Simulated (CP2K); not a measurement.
# AM1 run of triplet GeSiH4O2

Wanted: the energy of triplet GeSiH4O2. 

The calculation is run with CP2K 2026.2.

6 further runs of the same task are left out: 2 that didn't finish, 4 set aside as unsound or not needed. Runs told in other sessions of the task aren't counted.

### Step 1. The structure to begin with

GeSiH4O2: 8 atoms, total charge 0, spin state triplet. As SMILES of the parent species, `[OH][Ge][O][SiH3]`. Geometry: relaxed at PBE0-D4/def2-TZVP. This is one conformer, not always the lowest. That shape belongs to the parent species and isn't relaxed for this state.

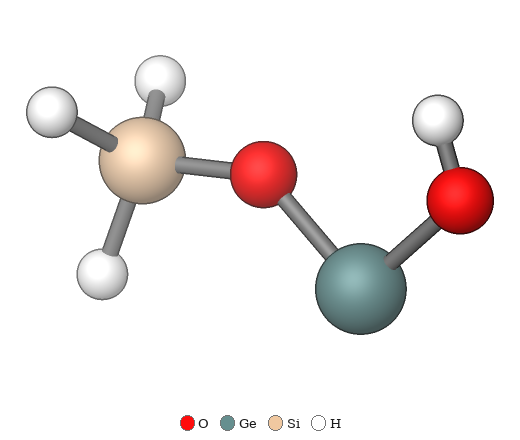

Viewed from a chosen angle; oxygen red, germanium teal, silicon light orange, hydrogen white.

### Step 2. The energy at AM1

File mol.inp:

```
&GLOBAL
 PROJECT_NAME mol
 RUN_TYPE ENERGY
 PRINT_LEVEL MEDIUM
&END GLOBAL

&FORCE_EVAL
 METHOD Quickstep
 &DFT
  CHARGE 0
  MULTIPLICITY 3
  UNRESTRICTED_KOHN_SHAM T
  &QS
   METHOD AM1
   EPS_DEFAULT 1.0E-10
   &SE
    &COULOMB
     CUTOFF [angstrom] 50
     RC_RANGE [angstrom] 0
    &END COULOMB
    &EXCHANGE
     CUTOFF [angstrom] 50
     RC_RANGE [angstrom] 0
    &END EXCHANGE
   &END SE
  &END QS
  &POISSON
   PERIODIC NONE
   POISSON_SOLVER ANALYTIC
  &END POISSON
  &SCF
   SCF_GUESS ATOMIC
   EPS_SCF 1.0E-06
   MAX_SCF 100
   ADDED_MOS 8
   &DIAGONALIZATION
    ALGORITHM STANDARD
   &END DIAGONALIZATION
   &MIXING
    METHOD DIRECT_P_MIXING
    ALPHA 0.4
   &END MIXING
  &END SCF
  &PRINT
   &MOMENTS
    PERIODIC F
    REFERENCE COM
    MAX_MOMENT 1
   &END MOMENTS
   &MO ON
    ENERGIES T
    OCCUPATION_NUMBERS T
    NDIGITS 6
    &EACH
     QS_SCF 0
    &END EACH
    ADD_LAST NUMERIC
   &END MO
   &HIRSHFELD OFF
   &END HIRSHFELD
  &END PRINT
 &END DFT
 ! structure
 &SUBSYS
  &CELL
   ABC [angstrom] 13.7 14.8 12.2
   PERIODIC NONE
  &END CELL
  &COORD
   O      8.471150     9.724000     6.030700
   Ge     8.684950     8.121300     5.299800
   O      7.145350     7.418900     5.912200
   Si     6.345950     5.989600     5.824600
   H      7.648250     9.796000     6.527800
   H      5.015050     6.200700     5.198700
   H      7.109650     5.004000     5.008500
   H      6.160250     5.437900     7.191500
  &END COORD
 &END SUBSYS
&END FORCE_EVAL
```

Started as:

```bash
$ OMP_NUM_THREADS=1 cp2k.psmp -i mol.inp -o mol.out
```

Standard output:

```text
CP2K| version string:                                       CP2K version 2026.2
[...]
 GLOBAL| Method name                                                        CP2K
[...]
 GLOBAL| Run type                                                         ENERGY
[...]
 *** WARNING in qs_environment.F:2210 :: More added MOs requested than     ***
 *** available. The full set of unoccupied MOs will be used. Use           ***
 *** 'ADDED_MOS -1' to always use all available MOs and to get rid of this ***
[...]
                             - Atoms:                                          8
[...]
                             - Spherical basis functions:                     20
[...]
 Number of electrons:                                                         13
[...]
     1 P_Mix/Diag. 0.40E+00    0.0     0.42073572       -27.2612910079 -2.73E+01
[...]
    18 DIIS/Diag.  0.13E-06    0.0     0.00000063       -31.6990723348 -6.75E-12
  *** SCF run converged in    18 steps ***
  Core-core repulsion energy [eV]:                           1274.07979042424313
  Core Hamiltonian energy [eV]:                             -1416.86729939417501
  Two-electron integral energy [eV]:                        -1439.57623245648597
  Electronic energy [eV]:                                   -2136.65541562241788
  Total energy [eV]:                                         -862.57562519817486
  Atomic reference energy [eV]:                               858.27916338785803
  Heat of formation [kcal/mol]:                               -99.07877093473188
[...]
 SE_DIPOLE| Moment [Debye]         -0.80834996       1.67197479       1.09800975
 SE_DIPOLE| Derivative [a.u.]       0.00000000       0.00000000       0.00000000
 ENERGY| Total FORCE_EVAL ( QS ) energy [hartree]            -31.699072334770154
[...]
```

Wall time 0.24 s (1 thread of Arm Neoverse V2, shared host).

### Step 3. Outcome

At AM1:

```
                          quantity           value
                      total energy    -31.69907 Eh
                     dipole moment          2.16 D
HOMO energy (highest over α and β)        -7.94 eV
 LUMO energy (lowest over α and β)        -1.22 eV
                 heat of formation  -99.1 kcal/mol
```
